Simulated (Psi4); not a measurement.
# TPSSh/def2-SVP run of C4F6 (SMILES FC1=C(F)C(F)(F)C1(F)F)

What is the vertical ionisation energy of C4F6 at TPSSh/def2-SVP? 

Program for the calculation: Psi4 1.11.

### 1 The structure to begin with

C4F6: 10 atoms, total charge 0, spin state singlet. As SMILES, `FC1=C(F)C(F)(F)C1(F)F`. The shape is that of a PBE0-D4/def2-TZVP optimisation.

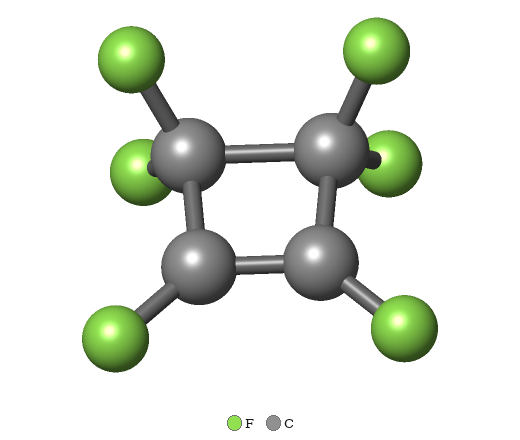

Viewed from a chosen angle; fluorine green, carbon grey.

### 2 The energy at TPSSh/def2-SVP

Input file c4f6.py:

```python
import psi4

psi4.set_memory(2200000000)
psi4.set_num_threads(1)
psi4.set_output_file('psi4.out', False)

mol = psi4.geometry("""
0 1
F     -0.13628705    -4.37704034     1.44305156
C     -0.16542662    -2.09721805     0.52351083
C     -1.14579764    -1.01765531    -1.53339937
F     -2.46786894    -1.80952615    -3.44886356
C     -0.18375697     1.56633729    -0.90618037
F     -1.93069539     3.34194286    -0.44748715
F      1.51512571     2.55768762    -2.50180842
C      0.96842795     0.29778304     1.51055258
F      0.05028561     1.16108553     3.70754817
F      3.49595554     0.37660352     1.65305682
units au
symmetry c1
no_reorient
no_com
""")

psi4.set_options({
    'basis': 'def2-SVP',
    'puream': True,
    'e_convergence': 1e-09,
    'd_convergence': 1e-08,
    'scf_type': 'pk',
    'dft_radial_points': 99,
    'dft_spherical_points': 590,
})

e, wfn = psi4.energy("tpssh", return_wfn=True)
print(f'tpssh energy: {e:.10f} Eh')
```

Command:

```bash
python c4f6.py
```

psi4.out:

```text
[...]
  Running in c1 symmetry.
[...]
  Nuclear repulsion =  597.085670754075636
[...]
  Multiplicity = 1
[...]
  Nalpha       = 39
  Nbeta        = 39
[...]
    Number of basis functions: 140
[...]
   @RKS iter   1:  -750.69097622373738    3.11420e-01   3.98460e-03 DIIS/ADIIS
[...]
   @RKS iter  10:  -750.81242879354113   -1.38698e-11   6.14392e-09 DIIS
[...]
    Orbital Energies [Eh]
    ---------------------
    Doubly Occupied:
       1A    -24.678153     2A    -24.677985     3A    -24.643273
       4A    -24.643262     5A    -24.643155     6A    -24.643143
       7A    -10.322409     8A    -10.322397     9A    -10.258359
      10A    -10.257673    11A     -1.259809    12A     -1.249267
      13A     -1.248332    14A     -1.237774    15A     -1.188039
      16A     -1.178245    17A     -0.912194    18A     -0.691225
      19A     -0.682050    20A     -0.611694    21A     -0.607153
      22A     -0.584185    23A     -0.578117    24A     -0.549286
      25A     -0.540733    26A     -0.540718    27A     -0.508220
      28A     -0.483285    29A     -0.464861    30A     -0.460638
      31A     -0.450790    32A     -0.432492    33A     -0.415496
      34A     -0.408824    35A     -0.399603    36A     -0.393370
[...]
  @RKS Final Energy:  -750.81242879354113
   => Energetics <=
    Nuclear Repulsion Energy =            597.0856707540756361
    One-Electron Energy =               -2227.2183001926332508
    Two-Electron Energy =                 955.7310981711614204
    DFT Exchange-Correlation Energy =     -76.4108975261448791
    Empirical Dispersion Energy =           0.0000000000000000
    VV10 Nonlocal Energy =                  0.0000000000000000
    Total Energy =                       -750.8124287935411303
[...]
 Multipole Moments:
 ------------------------------------------------------------------------------------
     Multipole            Electronic (a.u.)      Nuclear  (a.u.)        Total (a.u.)
 ------------------------------------------------------------------------------------
 L = 1.  Multiply by 2.5417464519 to convert [e a0] to [Debye]
 Dipole X            :         -1.7784625            1.5793196           -0.1991428
 Dipole Y            :         -4.2253519            3.7522592           -0.4730927
 Dipole Z            :         -1.3697870            1.2163788           -0.1534082
 Magnitude           :                                                    0.5357319
[...]
```

Standard output:

```text
tpssh energy: -750.8124287935 Eh
```

Run time: 2.2 min. Hardware: 1 thread of Intel Xeon Platinum 8259CL at 2.50GHz (Skylake/Cascade Lake), shared host; peak memory 1.1 GiB.

### 3 The doublet cation: energy and forces at UTPSSh/def2-SVP

Input file input.inp:

```
memory 2200 mb

molecule {
  1 2
  F     -0.072120    -2.316230     0.763630
  C     -0.087540    -1.109800     0.277030
  C     -0.606330    -0.538520    -0.811440
  F     -1.305940    -0.957560    -1.825060
  C     -0.097240     0.828870    -0.479530
  F     -1.021680     1.768480    -0.236800
  F      0.801770     1.353470    -1.323900
  C      0.512470     0.157580     0.799350
  F      0.026610     0.614420     1.961950
  F      1.849980     0.199290     0.874760
  units angstrom
  symmetry c1
  no_reorient
  no_com
}

set basis def2-SVP
set reference uks
set puream true
set e_convergence 1e-09
set d_convergence 1e-08
set scf_type pk
set dft_radial_points 99
set dft_spherical_points 590
set maxiter 100

energy_value, wavefunction = gradient("tpssh", return_wfn=True)
oeprop(wavefunction, "MULLIKEN_CHARGES", "MAYER_INDICES", "WIBERG_LOWDIN_INDICES", title="TPSSH")
```

Command:

```bash
psi4 input.inp input.out -n 1
```

input.out (excerpt; [...] marks lines left out):

```text
[...]
  Running in c1 symmetry.
[...]
  Nuclear repulsion =  597.085670725321961
[...]
  Multiplicity = 2
[...]
  Nalpha       = 39
  Nbeta        = 38
[...]
    Number of basis functions: 140
[...]
   @UKS iter   1:  -750.32628084979854    6.76115e-01   3.24366e-03 DIIS/ADIIS
[...]
   @UKS iter  14:  -750.40436078173718   -1.76215e-11   7.87671e-09 DIIS
[...]
   @S^2 Observed:                7.521071910E-01
[...]
  @UKS Final Energy:  -750.40436078173718
   => Energetics <=
    Nuclear Repulsion Energy =            597.0856707253219611
    One-Electron Energy =               -2208.4417630927691789
    Two-Electron Energy =                 936.9418889646295838
    DFT Exchange-Correlation Energy =     -75.9901573789195055
    Empirical Dispersion Energy =           0.0000000000000000
    VV10 Nonlocal Energy =                  0.0000000000000000
    Total Energy =                       -750.4043607817371822
[...]
 Multipole Moments:
[...]
  -Total Gradient:
     Atom            X                  Y                   Z
    ------   -----------------  -----------------  -----------------
       1        0.003633708572    -0.032063944543     0.018334416778
       2       -0.031904906786     0.089259838422    -0.087594335030
       3        0.063037772993    -0.015286187749     0.111577914653
       4       -0.019770568831    -0.006287761137    -0.030767885498
       5       -0.009072414486    -0.052393607551     0.004805877812
       6       -0.000342371855     0.016504976993    -0.001339047358
       7        0.004349225777     0.015433994984    -0.004136444094
       8       -0.026808211633    -0.032849610247    -0.032447011994
       9        0.006104462125     0.009404755712     0.012190591846
      10        0.010796121386     0.008332028290     0.009393438475
[...]
  Mulliken Charges: (a.u.)
   Center  Symbol    Alpha    Beta     Spin     Total
       1     F     4.55485  4.43305  0.12180  0.01209
       2     C     3.00083  2.66559  0.33524  0.33358
       3     C     3.00082  2.66559  0.33523  0.33359
       4     F     4.55485  4.43305  0.12180  0.01210
       5     C     2.80167  2.82954 -0.02787  0.36880
       6     F     4.57132  4.53591  0.03542 -0.10723
       7     F     4.57133  4.53592  0.03541 -0.10725
       8     C     2.80167  2.82953 -0.02787  0.36880
       9     F     4.57134  4.53591  0.03543 -0.10725
      10     F     4.57132  4.53591  0.03541 -0.10723
[...]
```

Wall time 4.6 min (1 thread of Intel Xeon Platinum 8259CL at 2.50GHz (Skylake/Cascade Lake), shared host); peak memory 1.1 GiB.

### 4 What came out

Level: TPSSh/def2-SVP.

| quantity | value |
| --- | --- |
| singlet C4F6: total energy | -750.81243 Eh |
| singlet C4F6: dipole moment | 1.36 D |
| singlet C4F6: HOMO energy | -8.10 eV |
| singlet C4F6: LUMO energy | -1.25 eV |
| singlet C4F6: HOMO–LUMO gap | 6.85 eV |
| doublet cation: total energy | -750.40436 Eh |
| doublet cation: HOMO energy (highest over α and β) | -14.86 eV |
| doublet cation: LUMO energy (lowest over α and β) | -14.06 eV |
| doublet cation: ⟨S²⟩ | 0.752 |
| doublet cation: largest force on an atom | 6.637 eV/Å |
| vertical ionisation energy (to the doublet cation) | 11.104 eV |

In words: Removing an electron at fixed nuclei costs 11.10 eV (256 kcal/mol). −ε(HOMO) before ionisation, 8.10 eV, is 3.00 eV below this ionisation energy. Mulliken charges (doublet cation) run from -0.11 on F7 to +0.37 on C5.
